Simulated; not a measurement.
# Layer-resolved density of states of 1T-MnSTe bilayer

The density of states of 1T-MnSTe bilayer, projected onto the atoms of each layer (PBE+U-D3(BJ), 18 × 18 k-points in the plane). Symbols along the top name the layers, the dashed line is the Fermi level. The brightest or darkest 1 % of values share one colour.

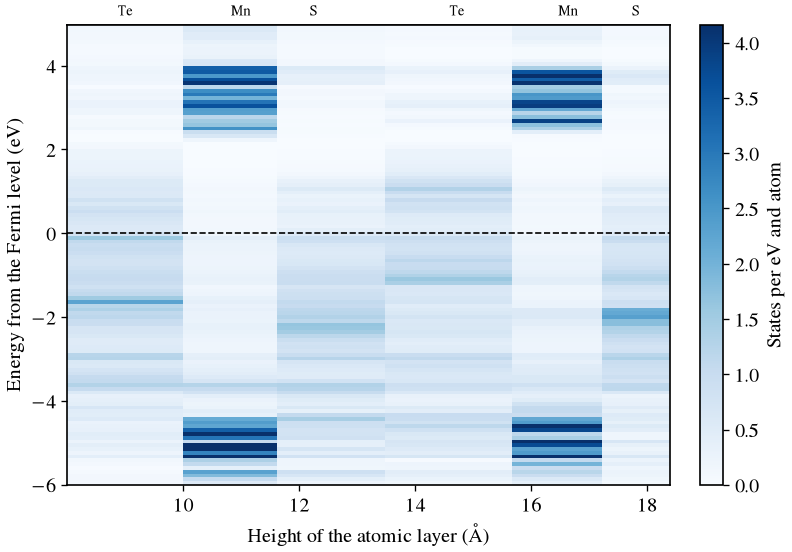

Within 1 eV of the Fermi level the Te layers at 9.0 and 14.7 Å have the most states, 0.83 per eV and atom, and the Mn layers at 11.0 and 16.6 Å the fewest, 0.19. Spin–orbit coupling is left out. The sheet is a model: the run doesn't tell whether it can be made.

Values given without a source come from calculations.

Run time: 1.9 min on 4 threads of Arm Neoverse V1, shared host (SCF, bands and DOS, PBE+U-D3(BJ), spin-polarised, MnTeS, 6 atoms, k-mesh 18×18×1, cutoff 420 eV).
